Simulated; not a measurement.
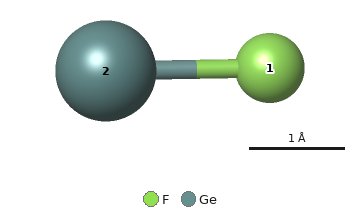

Figure 1. The structure as given in the input (ball-and-stick view, seen at a tilt; atoms are numbered from 1 in the order of the input). Sticks mark near contacts. Bond lengths as drawn: F–Ge 1.76 Å.

## Single-point calculation of GeF

GeF, multiplicity 2, SMILES [F][Ge], computed with UKS PBE0-D4/def2-SVP.

The geometry comes from this level: PBE0-D4/def2-TZVPP.

**Output**
```
Engine: dft, aarch64-unknown-linux-gnu
Functional definition: PBE0
  parameter a = 0.25
  parameter kappa = 0.804
  parameter beta = 0.06672455060314922
  exchange = (1 - a)*pbe_x(kappa = kappa, mu = beta*pi^2/3) + a*exact_x
  correlation = pbe_c(beta = beta)
441 factors; integrals over basis functions are off by at most 8.6e-4 eV
mean field evaluation 1: about -59213.6874 eV, gradient 2.4e1 eV
mean field evaluation 2: about -59203.0429 eV, gradient 6.1e1 eV
mean field evaluation 4: about -59215.5643 eV, gradient 1.2e0 eV
mean field evaluation 8: about -59215.5828 eV, gradient 1.7e-2 eV
mean field evaluation 16: about -59215.5828 eV, gradient 6.1e-6 eV
mean field -59215.58276783 eV, -2176.1325289541 hartree, gradient 6.1e-6 eV, S^2 0.753561; 0 other end points of the search recorded, 0 dependent functions left out
reference -59215.58278597 eV, -2176.1325296208 hartree; 21, 20 occupied and 25, 26 virtual orbitals, 441 factors
Total energy: -59215.59716985 eV, -2176.1330582185 hartree
```

This output came from the following input.

**Input file**
```yaml
crystal:
  periodic: [false, false, false]
  atoms:
    - { symbol: F, position_ang: [0.0, 0.0, 0.03613652] }
    - { symbol: Ge, position_ang: [0.0, 0.0, 1.79183348] }
magnetization:
  spin_polarized: true
  initial_magnetization: 1
basis:
  gaussian: { orbitals: def2-SVP }
hamiltonian:
  xc: pbe0
  dispersion: d4
```

Launch command:
```bash
dft run input.yaml --threads 2 --pin off --max-ram 5120MiB --backend cpu --events-out ev --progress --plain --runs-dir out
```

**Key numbers**

```tsv
quantity	value
outcome	converged
total energy	−59215.5972 eV
mean-field energy	−59215.5828 eV
⟨S²⟩	0.754
SCF solution under orbital rotations	stable
hardware	2 threads of Arm Neoverse V1, 112 GiB of memory available, shared host
wall time	0.75 s (CPU time 1.4 s)
peak memory	0.1 GiB
```
